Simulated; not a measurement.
# The potential step between two gates: 1T-MgBrI bilayer, AA

Two oppositely charged gates put a neutral stack in a displacement field D. The voltage between them is D/ε₀ times an electrical distance, shorter than the real one because the stack screens.

How it was computed: unnamed code, plane waves with PAW datasets (the program's set soft_2), r2SCAN-D4; isolated slab, charged sheets 6 Å from the outer atoms behind model barriers, atoms held. Voltages count from the uncharged case.

| run | D/ε₀ (V/nm) | step in an electron's potential, upper less lower gate (eV) |
| --- | --- | --- |
| run 1 | −1.810 | −2.271 |
| run 2 | 0.000 | 0.000 |
| run 3 | 0.905 | 1.135 |
| run 4 | 1.810 | 2.270 |
| run 5 | 2.714 | 3.405 |
| run 6 | 3.619 | ? |

**Question.** What value belongs in the row marked “?”, and how far can the other rows tell?

A least-squares line through the 5 rows shown has slope 1.2546 and intercept −0.0003; no row lies more than 0.001 eV off it. The size of the slope, 1.255 nm, is the electrical distance; the sheets are 2.181 nm apart, and screening reaches beyond the outer atoms. At 3.619 it gives 1.2546 × 3.619 + (−0.0003) = 4.540 eV, beyond the rows fitted. Rounding and scatter of the rows alone allow about ±0.001 eV there.

The run itself gives 4.539 eV: a miss of −0.001 eV, or 0.0 % of the value. Screening stays linear to within 1 % over this range.

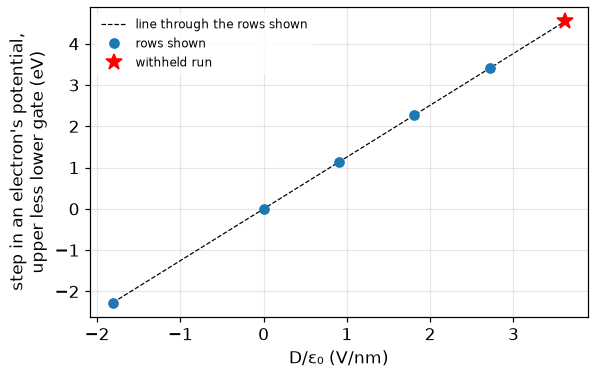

The fit and the withheld run.

**Limits.** The gates are model sheets, not atoms. Spin-orbit coupling is left out, which changes the bands of elements this heavy.

Measured cost of this study's runs, whether or not they are used above (r2SCAN-D4, MgIBr, 6 atoms, cutoff 500 eV), all on 4 threads of Arm Neoverse V2, shared host:

| run | k-mesh | runs | wall time |
| --- | --- | --- | --- |
| cell relaxation | 12×12×1 | 1 | 4.2 min |
| SCF, bands and DOS | 24×24×1 | 3 | 2.6 to 2.8 min each |
| SCF and bands | 24×24×1 | 3 | 2.5 to 2.7 min each |
